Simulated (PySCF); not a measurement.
# C3H8FNSi: the cost of one run

Computed with PySCF 2.14.0, with density-fitted response routines of our own, on a single molecule in the gas phase. Atoms are numbered from 0 throughout.

## Step 1: The molecule as given

14 atoms, charge 0, multiplicity 1; geometry from: GFN2-xTB. The atoms were then displaced at random by about 0.01 Å, so the start is not that level's minimum.

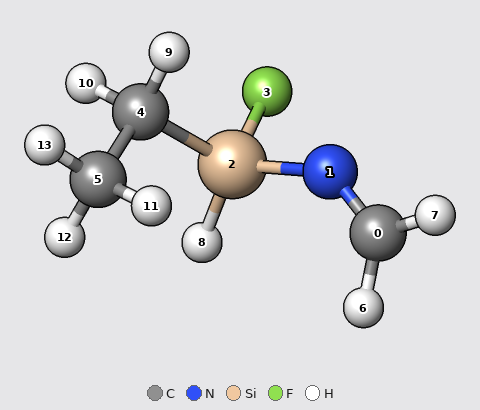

The starting geometry (carbon grey, nitrogen blue, silicon light orange, fluorine green, hydrogen white), atoms numbered; sticks join atoms by distance.

## Step 2: Geometry optimisation at PBE0-D3(BJ)/def2-SVP

The job: settings as JSON, then the geometry in Å.

```
{"job": {"xc": "PBE0", "basis": "def2-SVP", "d3": "d3bj", "grid": 1, "shake": 0.01, "kind": "geom"}, "charge": 0, "multiplicity": 1}
C      2.405850    -0.698980    -0.321370
N      1.640370    -0.447060     0.648020
Si     0.505590     0.762870     1.122780
F      0.946010     0.985370     2.678270
C     -1.195130    -0.035350     1.006190
C     -1.725520    -0.132860    -0.411750
H      2.527600    -0.009960    -1.183000
H      2.973150    -1.592700    -0.354610
H      0.585550     2.110000     0.578050
H     -1.164550    -1.026670     1.473120
H     -1.902150     0.553670     1.622790
H     -1.048430    -0.740910    -1.013930
H     -1.832450     0.856020    -0.876610
H     -2.723050    -0.598530    -0.415650
```

On the command line:

```sh
$ OMP_NUM_THREADS=1 python probes_run.py task.json out
```

This one command runs all jobs of the session in turn.

Q: Estimate the wall time and peak memory of this first job on 1 thread of Arm Neoverse N1, shared host.

About 1.8 min, with a peak of 0.5 GiB.
